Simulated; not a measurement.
# Cs2Re: one candidate structure

Aim: relax Cs2Re from this start, anti-cadmium chloride type (R-3m, No. 166), and see where it ends.

Computed with an electronic-structure code (DFT PBE, scalar-relativistic, plane waves, PAW, unless a step's input says otherwise).

## (1) The starting structure

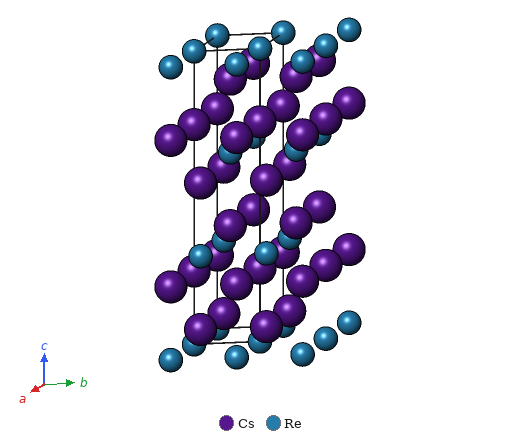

The starting structure, seen slightly off an axis (caesium purple, rhenium blue). 2×2×1 cells are drawn. Atoms on the faces are drawn again on the opposite ones. The cell drawn here is the conventional one.

Coordinates:

```cif
data_structure
_symmetry_space_group_name_H-M 'R-3m:H'
_symmetry_Int_Tables_number 166
_cell_length_a 4.3668
_cell_length_b 4.3668
_cell_length_c 19.7834
_cell_angle_alpha 90.000
_cell_angle_beta 90.000
_cell_angle_gamma 120.000
_cell_volume 326.71
loop_
_atom_site_label
_atom_site_type_symbol
_atom_site_symmetry_multiplicity
_atom_site_Wyckoff_symbol
_atom_site_fract_x
_atom_site_fract_y
_atom_site_fract_z
_atom_site_occupancy
Cs1 Cs 6 c 0.00000 0.00000 0.75000 1
Re1 Re 3 a 0.00000 0.00000 0.00000 1
```

## (2) A first look at the start

Contents of input.yaml:

```yaml
crystal:
  lattice:
    - [2.1834172717, 1.2605965496, 6.5944787069]
    - [-2.1834172717, 1.2605965496, 6.5944787069]
    - [0.0, -2.5211930992, 6.5944787069]
  atoms:
    - { symbol: Cs, position: [0.75, 0.75, 0.75] }
    - { symbol: Cs, position: [0.25, 0.25, 0.25] }
    - { symbol: Re, position: [0.0, 0.0, 0.0] }
basis:
  ecutwfc: 420
kpoints:
  mp_grid: { grid: [6, 6, 6] }
hamiltonian:
  xc: pbe
scf:
  occupations: { method: gaussian, width: 0.1 }
  lower_state_search: "off"
output:
  forces: true
  stress: true
  eigenvalues: true
```

On the command line:

```
dft run input.yaml --threads 1 --pin off --max-ram 2560MiB --backend cpu --events-out ev --progress --plain --runs-dir out
```

Log (excerpt; [...] marks lines left out):

```text
Warning: RAYON_NUM_THREADS=1 ignored (pool sized by the plan → 1); use --threads N
[...]
Pseudopotentials: kind: paw
Pseudopotential: Cs, paw, valence charge 9, recommended cutoff 420 eV (normal), Cs.paw
Pseudopotential: Re, paw, valence charge 15, recommended cutoff 420 eV (normal), Re.paw
Functional definition: PBE
[...]
Crystal: 3 atoms, lattice volume = 108.904 Å³
Basis set: ecut = 420 eV, 2141 PW (Γ), FFT grids on a1−a3, a2−a3, a3, exchange–correlation on 60×60×96 points (8 copies of the dense FFT grid, shifted against one another)
Bands: 21, of which v1, the nominal top of the filled ones, is band 17 counted from 1 (16 counted from 0)
Symmetry: 12 space group operations
[...]
E sigma→0 (E₀):  -22201.409779 eV
Entropy (-TS):   -0.059858 eV (-19.953 meV/atom)
Fermi energy:    8.835198 eV
[...]
--- Forces (eV/Å), atoms counted from 1 ---
  atom   1  Cs     0.00000000    -0.00000000     1.16158252
  atom   2  Cs    -0.00000000     0.00000000    -1.16158252
  atom   3  Re    -0.00000000     0.00000000     0.00000000
[...]
--- Stress (GPa, compression-positive) ---
        6.131628       0.000000       0.000000
        0.000000       6.131628      -0.000000
        0.000000      -0.000000       6.483617
  P = ⅓ Tr σ = 6.2490 GPa (62.490 kbar)
--- Band table (eV; the first three rows and the last of 32) ---
  k-point 0: bands = ["-69.9535", "-31.9960", "-31.8870", "-31.8870", "-13.3052", "-13.0599", "-1.1873", "-0.1136", "-0.1136", "0.3437", "0.3437", "0.5173", "6.8184", "8.0071", "8.0071", "8.2452", "8.6591", "8.6591", "9.3743", "11.9530", "11.9530"]
[...]
```

Run time: 5.8 s. Hardware: 1 thread of Arm Neoverse V1, shared host; peak memory 0.38 GiB.

The probe gives pressure 6.2 GPa, largest force 1.16 eV/Å, gap on this mesh none (metal). Stress or forces are large, so a loose relaxation on a coarse mesh comes first.

[end of part 1 of 3]
